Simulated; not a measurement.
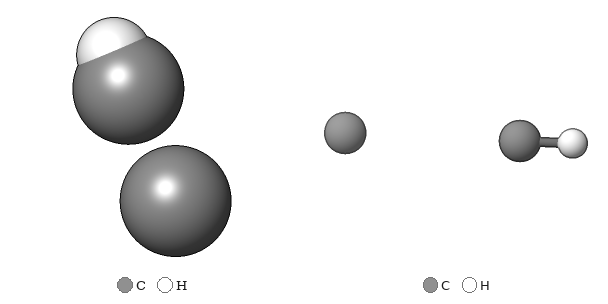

Simulated data, not a measurement (program: the program).

Two views of one molecule.

Charge 0, doublet. Geometry: a fixed input geometry, not necessarily a minimum.

Q: What is the molecular formula?

A: C2H, 3 atoms: 2 carbon and 1 hydrogen. Judged by distances it falls into 2 fragments: CH, C.

Q: Count the bonded pairs by element.

A: 1 C–H. Sticks follow a distance rule.
